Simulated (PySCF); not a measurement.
**CH4ClGa: geometry relaxation**

- system: CH4ClGa
- method: RKS PBE0-D4/def2-TZVP, density fitting (PySCF 2.14.0)

The geometry is a transition state displaced along its imaginary mode. The reaction was set up to form Cl2–H3 and to break Ga1–Cl2 and Ga1–H3 (atoms counted from 1 in the order of the input); sticks are drawn by distance alone.

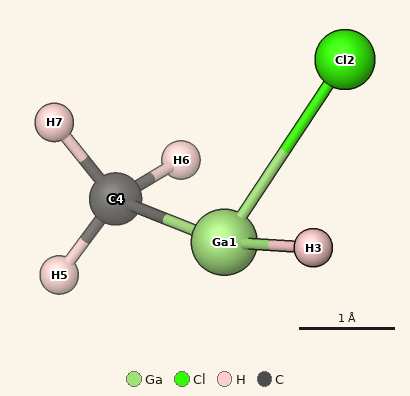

The input geometry (ball-and-stick view, seen at a tilt; atoms are numbered from 1 in the order of the input). Sticks mark near contacts. Bond lengths as drawn: Cl–Ga 2.43 Å, C–Ga 1.97 Å, C–H 1.09 Å and Ga–H 1.48 Å.

The input:
```python
import json, numpy as np
from pyscf import gto, scf, dft, mp, cc
EV, BOHR = 27.211386245988, 0.529177210903
mol = gto.M(atom="""
Ga -0.632650 -0.734207 -0.318988
Cl 1.144904 -1.603133 -1.731883
H -0.797133 -1.927390 -1.184221
C -0.048245 0.857754 0.692609
H -0.779822 1.331052 1.339728
H 0.299188 1.558475 -0.070456
H 0.813758 0.517550 1.273011
""", basis="def2-tzvp", charge=0, spin=0, max_memory=7225, verbose=0)
def mean_field(mol, dm=None):
    mf = dft.RKS(mol, xc="pbe0").density_fit()
    mf.conv_tol = 1e-9; mf.grids.level = 4
    mf.kernel(dm0=dm)
    if not mf.converged: mf = mf.newton().run(mf.mo_coeff, mf.mo_occ)
    assert mf.converged
    return mf
def d4(mol):
    from pyscf.dispersion.dftd4 import DFTD4Dispersion
    real = gto.M(atom=[(mol.atom_pure_symbol(i), mol.atom_coord(i)) for i in range(7)], unit='B', charge=mol.charge, spin=None, basis='def2-svp', verbose=0)
    r = DFTD4Dispersion(real, xc="pbe0", atm=True).get_dispersion(grad=True); return r["energy"], r["gradient"]
def energy_and_gradient(mol, dm=None):
    mf = mean_field(mol, dm); e, g = d4(mol)
    return mf, (mf.e_tot + e) * EV, (mf.nuc_grad_method().kernel()[:7] + g) * EV / BOHR
out = {}
# rational-function steps on a BFGS-updated Hessian; the first Hessian (eV/A^2) comes from GFN2-xTB
H = np.load("h0.npy"); x = mol.atom_coords(unit="A").ravel(); dm = old = None; trust = 0.2; steps = []
for it in range(90):
    mol.set_geom_(x.reshape(-1, 3), unit="A"); mf, e, g = energy_and_gradient(mol, dm); g = g.ravel(); dm = mf.make_rdm1()
    print(f"relax step {it + 1}: E = {e:.6f} eV, largest force component {abs(g).max():.4f} eV/A", flush=True); steps.append([e, x.reshape(-1, 3).tolist(), (-g).reshape(-1, 3).tolist()])
    if abs(g).max() < 0.008: out['converged'] = True; break
    if old is not None:
        s, z = x - old[0], g - old[1]
        if s @ z > 1e-8: H = H + np.outer(z, z) / (s @ z) - np.outer(H @ s, H @ s) / (s @ H @ s)
        trust = max(0.03, trust / 2) if e > old[2] + 1e-4 else min(0.35, trust * 1.3)
    w, V = np.linalg.eigh(H); w = np.maximum(abs(w), 0.08); f = V.T @ g; M = np.diag(np.append(w, 0.0)); M[-1, :-1] = M[:-1, -1] = f
    dx = V @ (-f / (w - np.linalg.eigvalsh(M)[0])); big = np.linalg.norm(dx.reshape(-1, 3), axis=1).max(); dx *= min(1, trust / big)
    old = (x, g, e); x = x + dx
out.update(energy=e, forces=steps[-1][2], positions=steps[-1][1], steps=steps)
out['s2'] = mf.spin_square()[0]; out['nelec'] = mol.nelec
print(f"Total energy {out['energy']:.6f} eV, <S^2> {out['s2']:.4f}")
json.dump(out, open("out.json", "w"), default=float)
```

Machine: 4 threads of Intel Xeon, 31 GiB of memory available, shared host.

Run as:
```bash
OMP_NUM_THREADS=4 python run.py
```

Log:
```
relax step 1: E = -65991.218952 eV, largest force component 1.8472 eV/A
relax step 2: E = -65991.982882 eV, largest force component 1.7218 eV/A
relax step 3: E = -65992.441891 eV, largest force component 2.0491 eV/A
relax step 4: E = -65992.730184 eV, largest force component 1.2689 eV/A
relax step 5: E = -65992.822585 eV, largest force component 0.8404 eV/A
relax step 6: E = -65992.902235 eV, largest force component 0.9040 eV/A
relax step 7: E = -65992.914597 eV, largest force component 0.9727 eV/A
relax step 8: E = -65992.953781 eV, largest force component 0.5549 eV/A
relax step 9: E = -65992.836133 eV, largest force component 1.5513 eV/A
relax step 10: E = -65992.971329 eV, largest force component 0.1745 eV/A
relax step 11: E = -65992.972995 eV, largest force component 0.2909 eV/A
relax step 12: E = -65992.946165 eV, largest force component 0.6533 eV/A
relax step 13: E = -65992.978176 eV, largest force component 0.2058 eV/A
relax step 14: E = -65992.966854 eV, largest force component 0.5444 eV/A
relax step 15: E = -65992.979516 eV, largest force component 0.1038 eV/A
relax step 16: E = -65992.979580 eV, largest force component 0.1126 eV/A
relax step 17: E = -65992.979946 eV, largest force component 0.0114 eV/A
relax step 18: E = -65992.979963 eV, largest force component 0.0053 eV/A
```

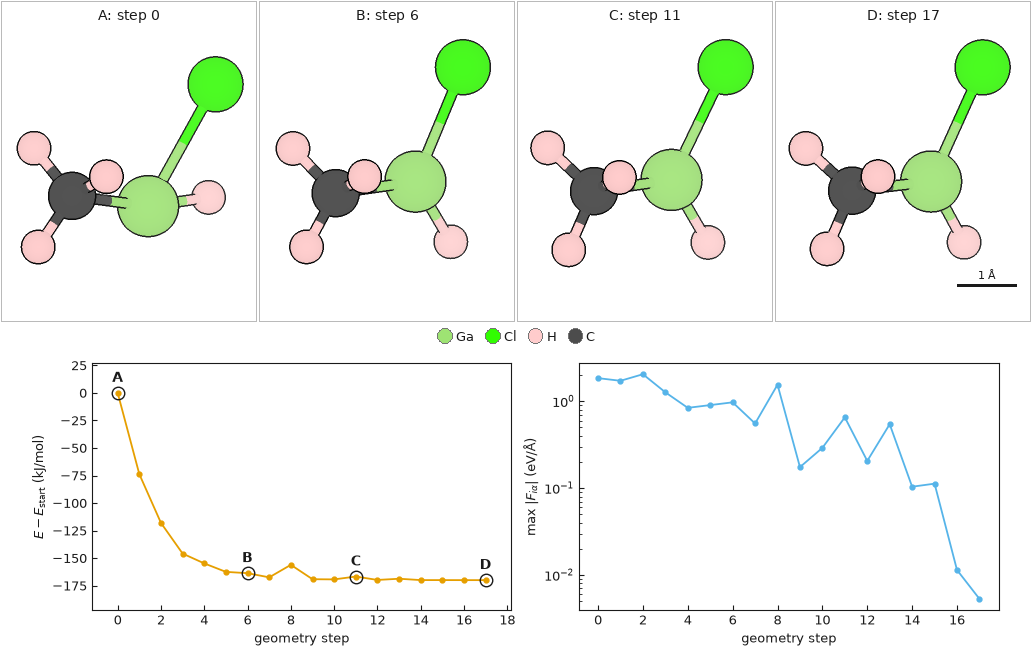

Frames of the relaxation (ball-and-stick view, seen at a tilt) above the curves, on which the letters mark them (the first geometry is step 0 here and step 1 in the log).

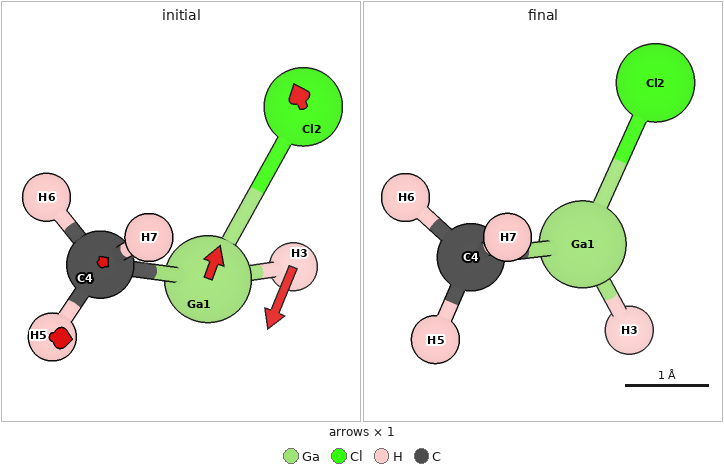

Before (left) and after (right) the relaxation, at one scale (ball-and-stick view, seen at a tilt). The red arrows give the displacements, at true length. Over 17 geometry steps the energy falls by 169.9 kJ/mol. Largest force component: 1.8 eV/Å at the start, 0.0053 eV/Å at the end. H3 moves most after the best rigid fit: 0.83 Å. By element the largest moves are H 0.83 Å, Ga 0.45 Å, Cl 0.40 Å, C 0.16 Å. Among the contacts that change: Ga1–Cl2 2.431 → 2.161 Å, Ga1–H3 1.483 → 1.560 Å, Ga1–C4 1.975 → 1.952 Å, C4–H5 1.085 → 1.090 Å. Among the angles that change: Cl2–Ga1–H3 56.9° → 113.8°, H3–Ga1–C4 168.6° → 131.4°, Ga1–C4–H5 117.2° → 112.3°. (Atoms are counted from 1 in the order of the input.)

```
Total energy -65992.979963 eV, <S^2> 0.0000
```

Trajectory as extended XYZ (Å, eV, eV/Å), 18 frames, from step=1 to step=18:
```
7
Properties=species:S:1:pos:R:3:forces:R:3 step=1 energy=-65991.21895
Ga   -0.6327   -0.7342   -0.3190    1.4721   0.7083  -0.0476
Cl    1.1449   -1.6031   -1.7319    0.5799   0.7403   0.3405
H    -0.7971   -1.9274   -1.1842   -1.8472  -0.9816  -0.0089
C    -0.0482    0.8578    0.6926   -0.0822  -0.5346  -0.3625
H    -0.7798    1.3311    1.3397   -0.1277  -0.0577   0.0072
H     0.2992    1.5585   -0.0705    0.0246   0.0343   0.0744
H     0.8138    0.5175    1.2730   -0.0197   0.0913  -0.0026
7
Properties=species:S:1:pos:R:3:forces:R:3 step=2 energy=-65991.98288
Ga   -0.5047   -0.7489   -0.3821    0.8277  -0.2510  -0.5373
Cl    1.2001   -1.4712   -1.6507    0.9454   0.6506   0.1212
H    -0.9864   -1.9824   -1.1503   -1.7218  -0.0890   0.6386
C    -0.0556    0.8342    0.6773    0.1703  -0.2859  -0.2852
H    -0.7710    1.3248    1.3314   -0.1986  -0.1991  -0.0758
H     0.3030    1.5385   -0.0805    0.0110   0.0501   0.1226
H     0.8146    0.5051    1.2550   -0.0341   0.1241   0.0162
7
Properties=species:S:1:pos:R:3:forces:R:3 step=3 energy=-65992.44189
Ga   -0.3301   -0.7680   -0.4692   -2.0278  -0.8547   0.1672
Cl    1.2994   -1.3566   -1.6011    2.0491  -0.1072  -0.9270
H    -1.2335   -2.0209   -1.0791   -0.1676   1.1392   0.9602
C    -0.0561    0.8075    0.6567    0.4019  -0.0439  -0.2069
H    -0.7996    1.2729    1.3027   -0.1993  -0.3414  -0.1874
H     0.3059    1.5467   -0.0682   -0.0101   0.0690   0.1518
H     0.8138    0.5184    1.2584   -0.0463   0.1389   0.0424
7
Properties=species:S:1:pos:R:3:forces:R:3 step=4 energy=-65992.73018
Ga   -0.3444   -0.7953   -0.4820    0.0944  -1.2689  -1.0449
Cl    1.5617   -1.1500   -1.5481   -0.1774   0.1890   0.2247
H    -1.2158   -2.0379   -1.0999    0.1328   0.9843   0.7214
C    -0.1078    0.7584    0.6397    0.1604   0.4610   0.2719
H    -0.9011    1.1771    1.2695    0.0257  -0.3272  -0.2615
H     0.2505    1.5360   -0.0490   -0.1029  -0.0634   0.1030
H     0.7566    0.5126    1.2706   -0.1326   0.0255  -0.0145
7
Properties=species:S:1:pos:R:3:forces:R:3 step=5 energy=-65992.82259
Ga   -0.2214   -0.8501   -0.5805    0.8404   0.3131  -0.0671
Cl    1.8249   -0.9303   -1.4779   -0.6436   0.0265   0.2778
H    -1.0362   -2.0492   -1.1753   -0.1207   0.2552   0.2371
C    -0.2112    0.7185    0.6484   -0.0137   0.1060   0.0281
H    -1.1187    1.0115    1.2270    0.6313  -0.3936  -0.5549
H     0.1295    1.5654    0.0215   -0.2972  -0.2874   0.2124
H     0.6337    0.5366    1.3383   -0.3966  -0.0200  -0.1338
7
Properties=species:S:1:pos:R:3:forces:R:3 step=6 energy=-65992.90224
Ga   -0.1765   -0.8291   -0.5689   -0.5464  -0.2282   0.0084
Cl    1.7311   -0.9667   -1.4793    0.7414  -0.2289  -0.4807
H    -1.2025   -1.9374   -1.0192    0.1285   0.2450   0.1549
C    -0.1174    0.7084    0.6031   -0.9040   0.2833   0.6081
H    -1.0844    0.9006    1.1299    0.8270  -0.0326  -0.3384
H     0.1657    1.5800    0.0039   -0.1008  -0.0532   0.0599
H     0.6849    0.5470    1.3315   -0.1463   0.0143  -0.0122
7
Properties=species:S:1:pos:R:3:forces:R:3 step=7 energy=-65992.91460
Ga   -0.0985   -0.8156   -0.6073   -0.8900  -0.0780   0.3470
Cl    1.7990   -1.0337   -1.5538    0.3555  -0.0332  -0.1792
H    -1.1760   -1.9078   -1.0087    0.2566   0.2289   0.0578
C    -0.1800    0.7121    0.6318    0.9273  -0.4296  -0.7108
H    -1.0721    0.9452    1.1579   -0.9727  -0.0577   0.3203
H     0.1112    1.5687    0.0300    0.1207   0.2744  -0.0096
H     0.6154    0.5329    1.3504    0.2029   0.0954   0.1749
7
Properties=species:S:1:pos:R:3:forces:R:3 step=8 energy=-65992.95378
Ga   -0.0805   -0.8202   -0.6031   -0.1730   0.0972   0.0938
Cl    1.8280   -1.0518   -1.5953   -0.0087   0.0391   0.0459
H    -1.1118   -1.9186   -1.0449    0.0636   0.1286   0.0928
C    -0.1809    0.7109    0.6339    0.0644   0.2789   0.1594
H    -1.1559    0.8696    1.1402    0.5549  -0.2040  -0.3710
H     0.0909    1.6252    0.0731   -0.1807  -0.3415   0.1840
H     0.6090    0.5865    1.3965   -0.3201   0.0018  -0.2048
7
Properties=species:S:1:pos:R:3:forces:R:3 step=9 energy=-65992.83613
Ga   -0.2390   -0.8119   -0.5701    1.5513   0.1931  -0.2976
Cl    1.8033   -0.9135   -1.4244   -0.4181  -0.1608  -0.0031
H    -1.1279   -1.9113   -1.0366   -0.7345  -0.7183  -0.3088
C    -0.1415    0.6879    0.5927   -0.4709   0.2731   0.4699
H    -1.0728    0.9037    1.0978   -0.2630   0.1667   0.1947
H     0.1536    1.5460    0.0029    0.1441   0.2688  -0.1218
H     0.6249    0.5010    1.3393    0.1909  -0.0226   0.0667
7
Properties=species:S:1:pos:R:3:forces:R:3 step=10 energy=-65992.97133
Ga   -0.1253   -0.8097   -0.5909   -0.0798  -0.1745  -0.0631
Cl    1.8020   -1.0412   -1.5415    0.0290  -0.0381  -0.0490
H    -1.1705   -1.9007   -1.0141    0.0799   0.1330   0.0582
C    -0.1509    0.7142    0.6184   -0.1444  -0.0432   0.0909
H    -1.1091    0.8939    1.1105    0.0655  -0.0425  -0.0721
H     0.1366    1.5934    0.0443    0.0200   0.1391  -0.0155
H     0.6181    0.5524    1.3754    0.0299   0.0261   0.0504
7
Properties=species:S:1:pos:R:3:forces:R:3 step=11 energy=-65992.97300
Ga   -0.0891   -0.8244   -0.5878   -0.0895   0.1643  -0.0542
Cl    1.8038   -1.0273   -1.6049    0.0579  -0.0310  -0.0073
H    -1.1443   -1.8855   -1.0172   -0.0178  -0.0425   0.0419
C    -0.1599    0.7032    0.6285    0.1102   0.2556  -0.1107
H    -1.1189    0.8411    1.1303    0.0272  -0.0807  -0.0442
H     0.0865    1.6231    0.0732   -0.0766  -0.2909   0.1156
H     0.6237    0.5711    1.3780   -0.0109   0.0252   0.0589
7
Properties=species:S:1:pos:R:3:forces:R:3 step=12 energy=-65992.94617
Ga   -0.0668   -0.7775   -0.6591    0.1227   0.0116   0.4873
Cl    1.8680   -1.1586   -1.5390   -0.0089   0.0834  -0.0349
H    -1.1250   -1.8516   -1.0204   -0.1413  -0.0349  -0.1341
C    -0.1734    0.7159    0.6145    0.4056   0.2420   0.3906
H    -1.1839    0.8570    1.0260    0.2812  -0.0322  -0.2104
H     0.1550    1.6366    0.1053   -0.1947  -0.1945   0.1544
H     0.5323    0.5786    1.4709   -0.4644  -0.0755  -0.6533
7
Properties=species:S:1:pos:R:3:forces:R:3 step=13 energy=-65992.97818
Ga   -0.0857   -0.8119   -0.5906   -0.0493  -0.0348   0.0018
Cl    1.8189   -1.0908   -1.5711    0.0206  -0.0044  -0.0100
H    -1.1551   -1.8785   -0.9877    0.0164   0.0274   0.0157
C    -0.1518    0.7197    0.6170   -0.0785  -0.1675   0.1454
H    -1.1334    0.8592    1.0770    0.1053  -0.0430  -0.0299
H     0.1094    1.6122    0.0567    0.0566   0.2058  -0.0989
H     0.6047    0.5908    1.3972   -0.0707   0.0165  -0.0241
7
Properties=species:S:1:pos:R:3:forces:R:3 step=14 energy=-65992.96685
Ga   -0.1077   -0.7777   -0.6322   -0.0272  -0.1334   0.0121
Cl    1.7961   -1.0622   -1.6140    0.0035   0.0068  -0.0325
H    -1.1796   -1.8503   -1.0184    0.0354   0.0861  -0.0040
C    -0.1385    0.7041    0.6324   -0.2339   0.5444  -0.5304
H    -1.0975    0.8085    1.1398   -0.0416   0.0458  -0.0773
H     0.1191    1.6515    0.1144   -0.1685  -0.4876   0.2770
H     0.6194    0.5262    1.3766    0.4324  -0.0620   0.3549
7
Properties=species:S:1:pos:R:3:forces:R:3 step=15 energy=-65992.97952
Ga   -0.0869   -0.8075   -0.5983   -0.0223  -0.0100  -0.0384
Cl    1.8092   -1.0806   -1.5980    0.0114  -0.0073  -0.0011
H    -1.1653   -1.8602   -1.0034    0.0093   0.0086   0.0181
C    -0.1458    0.7109    0.6234    0.1038   0.0622   0.0355
H    -1.1198    0.8366    1.0933   -0.0497  -0.0057   0.0041
H     0.1112    1.6238    0.0781   -0.0194  -0.0487   0.0211
H     0.6100    0.5772    1.4031   -0.0328   0.0009  -0.0393
7
Properties=species:S:1:pos:R:3:forces:R:3 step=16 energy=-65992.97958
Ga   -0.0797   -0.8058   -0.6005   -0.0023   0.0084   0.0321
Cl    1.8186   -1.0906   -1.5926    0.0053   0.0035  -0.0042
H    -1.1536   -1.8685   -0.9851   -0.0105  -0.0022  -0.0063
C    -0.1471    0.7170    0.6209   -0.1126  -0.0510  -0.0103
H    -1.1301    0.8335    1.0843    0.0987  -0.0192  -0.0281
H     0.1003    1.6266    0.0726    0.0153   0.0558  -0.0196
H     0.6084    0.5868    1.3976    0.0064   0.0045   0.0363
7
Properties=species:S:1:pos:R:3:forces:R:3 step=17 energy=-65992.97995
Ga   -0.0815   -0.8060   -0.6002   -0.0076  -0.0085  -0.0010
Cl    1.8152   -1.0895   -1.5963    0.0028  -0.0004  -0.0019
H    -1.1596   -1.8644   -0.9892    0.0033   0.0062   0.0024
C    -0.1449    0.7149    0.6208   -0.0029   0.0065   0.0075
H    -1.1238    0.8321    1.0867    0.0114  -0.0064  -0.0059
H     0.1048    1.6277    0.0755   -0.0004   0.0012   0.0003
H     0.6097    0.5838    1.4000   -0.0064   0.0013  -0.0015
7
Properties=species:S:1:pos:R:3:forces:R:3 step=18 energy=-65992.97996
Ga   -0.0801   -0.8060   -0.6007   -0.0024   0.0003  -0.0011
Cl    1.8157   -1.0899   -1.5985    0.0013  -0.0004  -0.0002
H    -1.1595   -1.8623   -0.9900    0.0000   0.0007   0.0012
C    -0.1437    0.7145    0.6211    0.0003   0.0020   0.0053
H    -1.1229    0.8297    1.0866    0.0047  -0.0018  -0.0049
H     0.1054    1.6282    0.0769   -0.0018  -0.0014   0.0012
H     0.6099    0.5835    1.4011   -0.0017   0.0006  -0.0016
```

Results in brief:

```tsv
quantity	value
outcome	converged
total energy	−65992.9800 eV
largest force (length of the vector) at the end	0.007 eV/Å
wall time	100 s (CPU time 5.7 min)
peak memory	1.3 GiB
```
